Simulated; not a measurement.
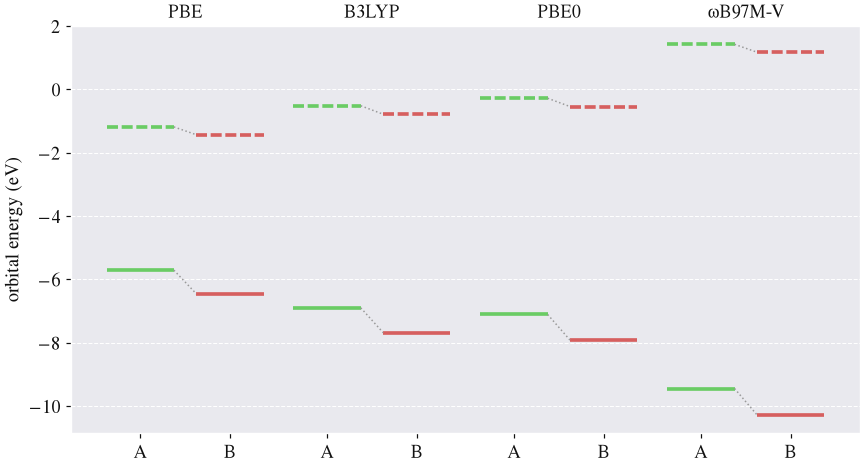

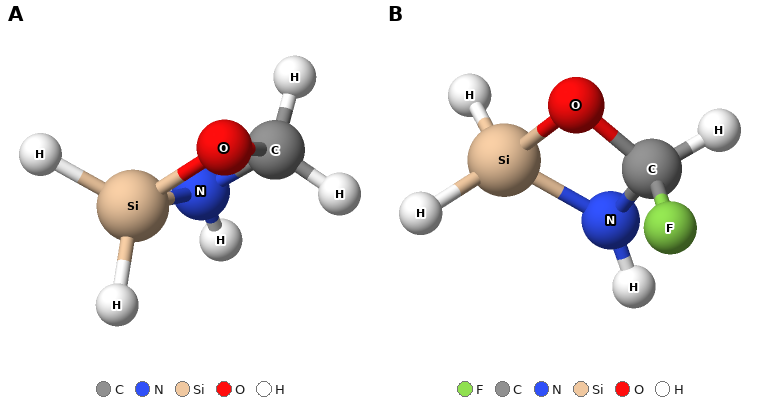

One change: A, CH₅NOSi (SMILES C1N[SiH2]O1), becomes B, CH₄FNOSi (SMILES F[C@H]1N[SiH2]O1). H on C is replaced by F. HOMO (solid) and LUMO (dashed) computed in def2-TZVPP at PBE0-D4/def2-TZVP geometries, both minima by their frequencies, gas phase. Empty levels above zero depend strongly on the basis.

What does the change do to HOMO and LUMO?

Answer. PBE: the HOMO falls by 0.75 eV, the LUMO falls by 0.25 eV, and the separation goes from 4.52 to 5.02 eV. B3LYP: the HOMO falls by 0.78 eV, the LUMO falls by 0.27 eV, and the separation goes from 6.38 to 6.90 eV. PBE0: the HOMO falls by 0.81 eV, the LUMO falls by 0.26 eV, and the separation goes from 6.83 to 7.38 eV. ωB97M-V: the HOMO falls by 0.83 eV, the LUMO falls by 0.25 eV, and the separation goes from 10.87 to 11.45 eV.

Do the functionals agree on the effect?

Answer. They agree on the direction for both levels; the HOMO shift lies between −0.83 and −0.75 eV and the LUMO shift between −0.27 and −0.25 eV, while the separations themselves differ by up to 6.4 eV between functionals.
